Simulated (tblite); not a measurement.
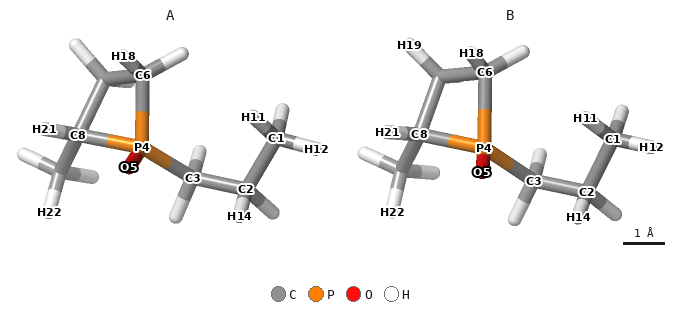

Two geometries of C7H15OP, drawn at one scale. One is the start of a relaxation, the other its converged end. Style: stick. Shown at a tilt.

The calculation used GFN2-xTB geometry optimisation, gas phase (tblite). 

**Which geometry has the lower energy?**

Structure B is the relaxed one. The O atom moves most after the best rigid fit: 0.35 Å. Largest moves by element: O 0.35 Å, H 0.29 Å, C 0.17 Å, P 0.13 Å. Among the contacts that change: C–P 1.762 → 1.860 Å, C–P 1.758 → 1.842 Å, O–P 1.505 → 1.467 Å, C–C 1.571 → 1.542 Å. Among the angles between lasting bonds that change: O–P–C 107.0° → 120.1°, O–P–C 108.2° → 120.6°, C–P–O 122.3° → 114.5°. Over 66 geometry steps the energy falls by 20.6 kcal/mol. The run took 0.54 s on 1 thread of Arm Neoverse V2 (shared host).
